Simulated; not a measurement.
# Band gap of Ge2H (hydrogen-terminated (001) film, symmetric dihydride, 8 layers) from density functionals to GW, part 2 of 2

What gap does each level of theory give for Ge2H (hydrogen-terminated (001) film, symmetric dihydride, 8 layers), and in what time?

Density functionals, hybrids and G0W0, plane waves, PAW. Known limits of the many-body steps: finite bands, screening cutoff and k mesh; no spin-orbit coupling in G0W0.

So far. Step 3 (PBEsol+SOC on the 6×6×1 mesh): Over mesh and listed points the gap is 0.941 eV, direct, at k = Γ. PBEsol+SOC against PBEsol: 0.941 − 1.014 = −0.073 eV, with the same mesh, set of files (read in its fully relativistic form for the spin-orbit run) and cutoff, and both edges at the same k points.

## (5) G0W0@PBEsol, 4×4×1 mesh, 1100 empty bands, screening to 75 eV, PAW set soft_1 files

G0W0 replaces the xc potential by a self-energy built once from the orbitals of the start. Levels are corrected in the window of bands that the input names, at points of the mesh.

This step: G0W0 on PBEsol, plane waves, PAW; PAW set soft_1.

The input, input.yaml:

```yaml
crystal:
  lattice:
    - [4.000810168, 0.0, 0.0]
    - [0.0, 4.000810168, 0.0]
    - [0.0, 0.0, 46.6]
  atoms:
    - { symbol: Ge, position: [0.0, 0.0, 0.3945543886] }
    - { symbol: Ge, position: [1.0, 0.5, 0.4242338144] }
    - { symbol: Ge, position: [0.5, 0.5, 0.454530241] }
    - { symbol: Ge, position: [0.5, 1.0, 0.4848297431] }
    - { symbol: Ge, position: [0.0, 0.0, 0.5151702569] }
    - { symbol: Ge, position: [1.0, 0.5, 0.545469759] }
    - { symbol: Ge, position: [0.5, 0.5, 0.5757661856] }
    - { symbol: Ge, position: [0.5, 1.0, 0.6054456114] }
    - { symbol: H, position: [0.3047525499, 1.0, 0.3744762731] }
    - { symbol: H, position: [0.6952474501, 1.0, 0.3744762731] }
    - { symbol: H, position: [0.1952474501, 1.0, 0.6255237269] }
    - { symbol: H, position: [0.8047525499, 0.0, 0.6255237269] }
  periodic: [true, true, false]
kpoints:
  mp_grid: { grid: [4, 4, 1] }
hamiltonian:
  xc: pbesol
  pseudopotentials: { kind: paw, paw: { folder: soft_1 }, xc_functional: pbe }
scf:
  occupations: { method: fixed }
  convergence: { dr2_threshold: 1.0e-10 }
gw:
  n_empty_bands: 1100
  ecut_chi: 75.0
  qp_bands: [v4, c4]
  qp_kpoints: band_edges
  screening: { model: contour_deformation }
```

The run is started by

```console
> dft run input.yaml --threads 3 --pin off --max-ram 92160MiB --backend cuda --events-out ev --progress --plain --runs-dir out --devices 1 --max-vram 13GiB
```

Numbers of over 12 decimals in the logs are rounded to 6 here.

Output:

```text
GPUs: using 1 of 1 available (devices: 1).
[...]
GPU FFT provider: cuFFT
GPU libraries: cuBLAS 13.8.2, cuFFT 12.4.0, cuSOLVER 12.3.4
Crystal: 12 atoms, lattice volume = 745.902 Å³
Basis set: ecut = 420 eV, 14603 PW (Γ)
Bands: 70, of which v1, the nominal top of the filled ones, is band 58 counted from 1 (57 counted from 0)
Symmetry: 8 space group operations
[...]
k-points: 9 of 16
[...]
0    62     -2.7710    -7.5445    -3.7448   -11.5172  0.7279    -2.5382    -2.5431  root
[...]
8    59     -2.8600    -7.2094    -3.6111   -10.9665  0.7411    -2.7131    -2.7140  root
     8    60     -2.8600    -7.2094    -3.6111   -10.9665  0.7411    -2.7131    -2.7140  root
     8    61     -2.7214    -7.2837    -3.6824   -11.1240  0.7419    -2.5624    -2.5634  root
     8    62     -2.7214    -7.2837    -3.6824   -11.1240  0.7419    -2.5624    -2.5634  root
[key lines of the parts left out:]
SCF converged after 14 iterations
Free energy (F): -34088.996928 eV
Fermi energy:    -4.525564 eV
```

Elapsed: 97 s, on 1 × NVIDIA H100 80GB HBM3 (shared by 6 runs) with 3 threads of AMD EPYC 7R13 (Zen 3), shared host; peak memory 5.5 GiB.

Numbers from this step:

```
bands summed                                    : 1158
plane waves in the screening matrix             : 1053
G0W0 gap over the corrected points              : 1.609 eV
k of the valence top                            : 0, 0, 0
k of the conduction bottom                      : 0, 0, 0
starting gap on the mesh                        : 1.004 eV
Z at the valence top                            : 0.7321
Z at the conduction bottom                      : 0.7403
least direct G0W0 gap over the corrected points : 1.609 eV
```

Over 6 of 9 irreducible mesh points the G0W0 gap is 1.609 eV, direct, at k = Γ. The PBEsol gap of this run on the mesh is 1.004 eV. Other states bound it: the two that bound the G0W0 gap lie 1.163 eV apart in PBEsol, so state for state the correction is 1.609 − 1.163 = +0.446 eV, while gap against gap it is 1.609 − 1.004 = +0.605 eV.

## (6) Gap and time by level

Each gap is the least one over the points named; times are wall times on shared hosts, not benchmarks. A G0W0 time includes the run's own self-consistent start. Runs with listed points see these and the mesh alone, so an edge that moves elsewhere is missed. Rows marked * are further runs, not shown as steps, whose inputs differ from the G0W0 step on the same start in the columns given; solver thresholds can differ too.

| level | mesh | files, cutoff | bands summed, screening | points | gap (eV) | valence top | conduction bottom | least direct gap (eV) | time |
| --- | --- | --- | --- | --- | --- | --- | --- | --- | --- |
| PBEsol | 6×6×1 | soft_1 PAW, 420 eV | - | mesh and path | 1.014 | Γ | Γ | 1.014 | 11 s |
| PBEsol+SOC | 6×6×1 | soft_1 PAW, 420 eV | - | mesh and listed points | 0.941 | Γ | Γ | 0.941 | 19 s |
| HSE06 | 6×6×1 | soft_1 PAW, 420 eV | - | mesh and listed points | 1.764 | Γ | Γ | 1.764 | 2.4 min |
| G0W0@PBEsol* | 4×4×1 | soft_1 PAW, 420 eV | 502, 41 eV | 6 of 9 irreducible mesh points | 1.440 | Γ | Γ | 1.440 | 48 s |
| G0W0@PBEsol | 4×4×1 | soft_1 PAW, 420 eV | 1158, 75 eV | 6 of 9 irreducible mesh points | 1.609 | Γ | Γ | 1.609 | 97 s |

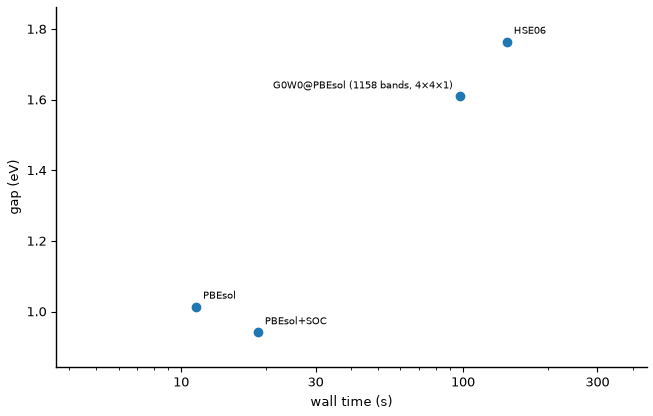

Gap against wall time for the runs shown as steps.

## (7) Summary of results

| Item | Value |
| --- | --- |
| PBEsol, over mesh and path | 1.014 eV |
| PBEsol+SOC, over mesh and listed points | 0.941 eV |
| HSE06, over mesh and listed points | 1.764 eV |
| G0W0@PBEsol (1158 bands, 4×4×1), over 6 of 9 irreducible mesh points | 1.609 eV |
| known limits | finite bands, screening cutoff and k mesh; no spin-orbit coupling in G0W0 |

What this shows: The rows run from 0.941 eV (PBEsol+SOC) to 1.764 eV (HSE06). They differ in mesh, bands and screening cutoff of G0W0 and the points over which the gap was sought as well as in level, so only pairs that share these are like for like. PBEsol+SOC against PBEsol: 0.941 − 1.014 = −0.073 eV, with the same mesh, set of files (read in its fully relativistic form for the spin-orbit run) and cutoff, and both edges at the same k points. The spin-orbit run sees mesh and listed points alone, so its gap is an upper bound: the coupling can move an edge off these points, and the change over the zone, its sign included where it is small, is not known. HSE06 against PBEsol: 1.764 − 1.014 = +0.750 eV, with the same mesh, files and cutoff, and both edges at the same k points. G0W0@PBEsol (1158 bands, 4×4×1) moves the gap of its own start on the mesh by 1.609 − 1.004 = +0.605 eV, with other states at the edges (they lie 1.163 eV apart at the start). Both edges that PBEsol shows over mesh and path lie at k points where levels were corrected. Levels at other points were not corrected, so a lower G0W0 gap elsewhere in the zone is not ruled out. What spin-orbit coupling does to the G0W0 levels was not computed, so no sum with the G0W0 gap is formed. For G0W0@PBEsol: from 502 bands and 41 eV to 1158 bands and 75 eV the gap moves by 1.609 − 1.440 = +0.169 eV; bands and screening cutoff rise together, so their parts are not told apart. The states that bound the gap change along the series, so no limit is drawn and it is not known. The G0W0 runs are scalar-relativistic. No pair of G0W0 runs that differ in the mesh alone is shown (4×4×1 is a supercell whose nearest images lie 16 Å apart), so the error from the mesh is not known here. G0W0 is shown with one set of atomic data (soft_1 PAW), so the error from the files is not known here.

[Paths, hosts, dates, memory and timing lines, banners, echoed tables and standing remarks are left out of the program output.]

[Logs are printed without paths, hosts, clocks, repeated set-up lines and the standing remarks that a program may print on its own settings, such as how far it seeks lower states.]

[Runs of the session that timed out or met a known fault of the program may be left out.]

[Cells called generated may have been cut or substituted from an entry of the Crystallography Open Database or the Materials Project.]

[Hosts, paths, dates, database ids (printed as entryN), source tags and the programs' standing remarks are cut or masked in the printed files.]
